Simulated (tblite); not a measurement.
**C2H7InSe (SMILES [CH3][In]([CH3])[SeH]): GFN2-xTB (ALPB toluene)**

We compute a structure relaxation of C2H7InSe. 

The results are computed with tblite 0.8.0.

9 further runs of the same task are left out: 3 that didn't finish, 6 set aside as unsound or not needed.

## (1) The structure to begin with

C2H7InSe has 11 atoms, charge 0, and is taken as a singlet. SMILES: `[CH3][In]([CH3])[SeH]`. All atoms were displaced at random from a relaxed shape. The run starts from this shape.

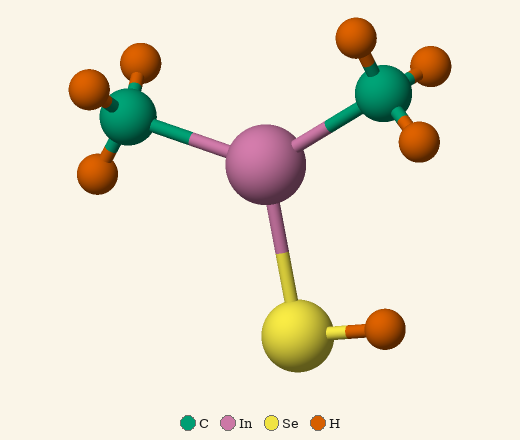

Viewed from a chosen angle; carbon teal, indium pink, selenium yellow, hydrogen orange.

## (2) A structure relaxation at GFN2-xTB (ALPB toluene)

The input, xtb_job.py:

```python
"""GFN2-xTB geometry optimisation with ASE"""
import json
import numpy as np
from ase.io.zmatrix import parse_zmatrix
from tblite.ase import TBLite
from ase.units import Hartree
from ase.units import Debye
from ase.optimize import LBFGS

system = parse_zmatrix("""
C
In 1 2.262435
C 2 2.270398 1 133.62707
Se 2 2.572745 1 114.20413 3 179.90662
H 1 1.057957 2 106.42674 3 177.35445
H 1 1.1168 5 108.38163 2 115.81057
H 1 1.046175 5 113.60019 6 122.78448
H 3 1.072141 2 108.39725 1 29.64824
H 3 1.084768 8 110.88738 2 -120.52066
H 3 1.045324 8 108.19061 9 -118.18369
H 4 1.449296 2 91.35603 1 -177.77746
""")
start = system.get_positions()

system.calc = TBLite(
    method="GFN2-xTB",
    charge=0,
    solvation=("alpb", "toluene"),
    verbosity=0,
)
opt = LBFGS(system, trajectory="opt.traj", logfile="-")
done = opt.run(fmax=0.02, steps=300)
print("converged:", done, "after", opt.nsteps, "steps")
print(f"Potential energy: {system.get_potential_energy() / Hartree:.6f} Eh")
print(f"Dipole: {np.linalg.norm(system.get_dipole_moment()) / Debye:.4f} D")
for a, q in zip(system, system.get_charges()):
    print(f"{a.symbol}{a.index + 1} {q:+.4f}")
print("Final positions (angstrom):")
for a in system:
    print(f"{a.symbol:<2} {a.x:12.6f} {a.y:12.6f} {a.z:12.6f}")
print(f"largest displacement {np.linalg.norm(system.positions - start, axis=1).max():.4f} angstrom")
json.dump(dict(energy=system.get_potential_energy(), forces=system.get_forces().tolist(), dipole=system.get_dipole_moment().tolist(), charges=system.get_charges().tolist(),
               symbols=system.get_chemical_symbols(), start=start.tolist(), final=system.positions.tolist(), success=bool(done)), open("results.json", "w"))
```

Started as:

```
python xtb_job.py
```

The program printed:

```text
Step     Time          Energy          fmax
LBFGS:    0 hh:mm:ss     -332.937437        2.131603
LBFGS:    1 hh:mm:ss     -333.034400        0.336928
LBFGS:    2 hh:mm:ss     -333.041616        0.230757
LBFGS:    3 hh:mm:ss     -333.046403        0.178534
LBFGS:    4 hh:mm:ss     -333.048715        0.144668
LBFGS:    5 hh:mm:ss     -333.050417        0.072983
LBFGS:    6 hh:mm:ss     -333.050807        0.056314
LBFGS:    7 hh:mm:ss     -333.050970        0.046266
LBFGS:    8 hh:mm:ss     -333.051165        0.047228
LBFGS:    9 hh:mm:ss     -333.051418        0.056394
LBFGS:   10 hh:mm:ss     -333.051650        0.051938
LBFGS:   11 hh:mm:ss     -333.051800        0.031110
LBFGS:   12 hh:mm:ss     -333.051873        0.022376
LBFGS:   13 hh:mm:ss     -333.051917        0.017698
converged: True after 13 steps
Potential energy: -12.239432 Eh
Dipole: 5.2326 D
C1 -0.1605
In2 +0.1791
C3 -0.1641
Se4 -0.4595
H5 +0.0775
H6 +0.0669
H7 +0.0669
H8 +0.0662
H9 +0.0758
H10 +0.0689
H11 +0.1828
Final positions (angstrom):
C      0.020238     0.000552    -0.031774
In     2.260149     0.035224    -0.010881
C      3.829753     1.640187     0.010436
Se     3.324006    -2.332245     0.007732
H     -0.312799    -1.036611    -0.038394
H     -0.338059     0.513156    -0.923615
H     -0.358178     0.507051     0.855247
H      3.427231     2.507970     0.528076
H      4.723338     1.281305     0.520566
H      4.074780     1.908837    -1.016478
H      4.645732    -1.788924     0.055053
largest displacement 0.0518 angstrom
```

It took 0.62 s on 1 thread of AMD EPYC 9R14 (Zen 4), shared host.

Steps, from the record of the run:

| step | energy from the first frame kept (eV) | largest force (eV/Å) |
| --- | --- | --- |
| 0 | 0.0000 | 2.1316 |
| 1 | -0.0970 | 0.3369 |
| 2 | -0.1042 | 0.2308 |
| 3 | -0.1090 | 0.1785 |
| 4 | -0.1113 | 0.1447 |
| 5 | -0.1130 | 0.0730 |
| 6 | -0.1134 | 0.0563 |
| 7 | -0.1135 | 0.0463 |
| 8 | -0.1137 | 0.0472 |
| 9 | -0.1140 | 0.0564 |
| 10 | -0.1142 | 0.0519 |
| 11 | -0.1144 | 0.0311 |
| 12 | -0.1144 | 0.0224 |
| 13 | -0.1145 | 0.0177 |

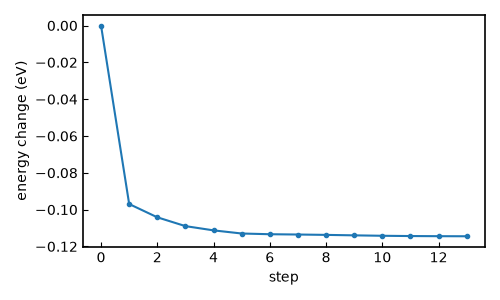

Energy along the run.

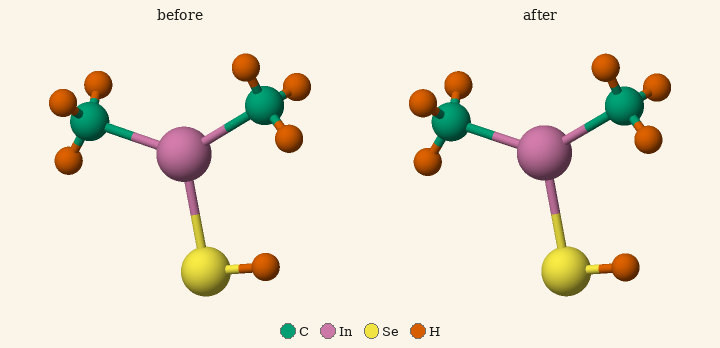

Before and after, at one scale.

After the run. Bond lengths: C1–In2 2.240 Å, In2–C3 2.245 Å, In2–Se4 2.596 Å, C1–H5 1.089 Å, C1–H6 1.089 Å, C1–H7 1.089 Å, C3–H8 1.088 Å, C3–H9 1.090 Å, C3–H10 1.089 Å, Se4–H11 1.430 Å. Some angles: C1–In2–C3 135.3°, C1–In2–Se4 113.3°, C3–In2–Se4 111.4°, In2–C1–H5 108.7°, In2–C1–H6 109.2°, In2–C1–H7 109.4°, In2–C3–H8 108.4°, In2–C3–H9 110.0°, In2–C3–H10 108.9°, In2–Se4–H11 91.9°.

## (3) Summary of results

At GFN2-xTB (ALPB toluene):

| quantity | value |
| --- | --- |
| total energy at the end | -12.23943 Eh |
| dipole moment | 5.23 D |

At the final geometry: Bond lengths: C1–In2 2.240 Å, In2–C3 2.245 Å, In2–Se4 2.596 Å, C1–H5 1.089 Å, C1–H6 1.089 Å, C1–H7 1.089 Å, C3–H8 1.088 Å, C3–H9 1.090 Å, C3–H10 1.089 Å, Se4–H11 1.430 Å. Some angles: C1–In2–C3 135.3°, C1–In2–Se4 113.3°, C3–In2–Se4 111.4°, In2–C1–H5 108.7°, In2–C1–H6 109.2°, In2–C1–H7 109.4°, In2–C3–H8 108.4°, In2–C3–H9 110.0°, In2–C3–H10 108.9°, In2–Se4–H11 91.9°. The optimisation took 13 steps and changed the energy by -0.114 eV.
